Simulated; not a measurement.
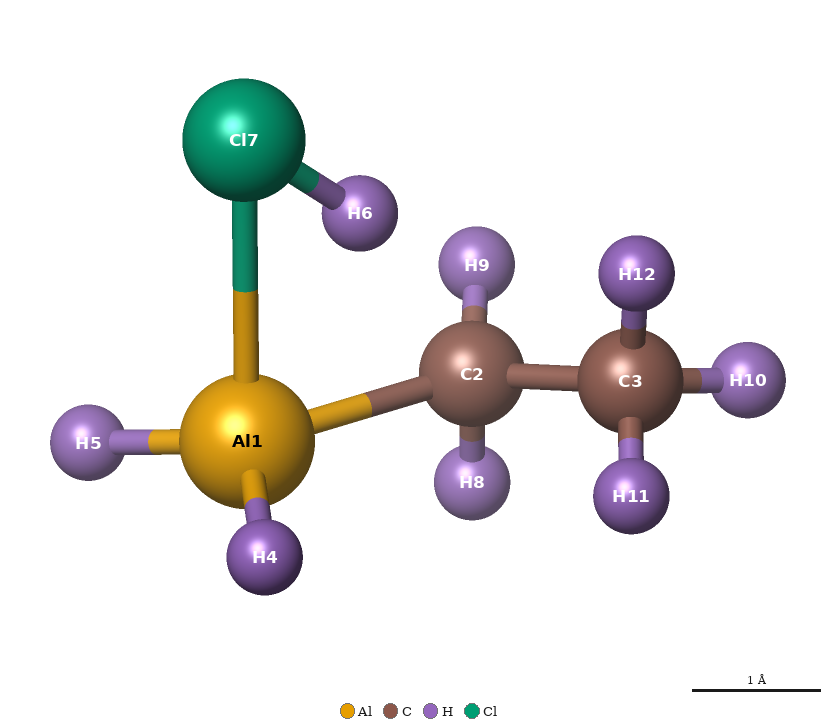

The view is orthographic, and the bar gives the scale. The computed structure is the end point of a PBE0-D4/def2-TZVP saddle-point search.

Reconstruct the coordinates (Å) as seen: x to the right, y up, z towards the viewer, origin at the mean of the atomic positions.

```xyz
12
C2H8AlCl
Al  -1.51  -0.56   0.15
C    0.26  -0.03  -0.69
C    1.50  -0.08   0.19
H   -1.37  -1.47   1.43
H   -2.76  -0.57  -0.83
H   -0.62   1.24   0.18
Cl  -1.54   1.81   1.04
H    0.26  -0.88  -1.39
H    0.30   0.83  -1.37
H    2.43  -0.08  -0.40
H    1.51  -0.99   0.80
H    1.55   0.76   0.88
```

Cost: a run of the calculation behind this (12 atoms in its input) took 1.7 min of wall time on 4 threads of Arm Neoverse V1. The host was shared, so the time is rough. The program was a development build.
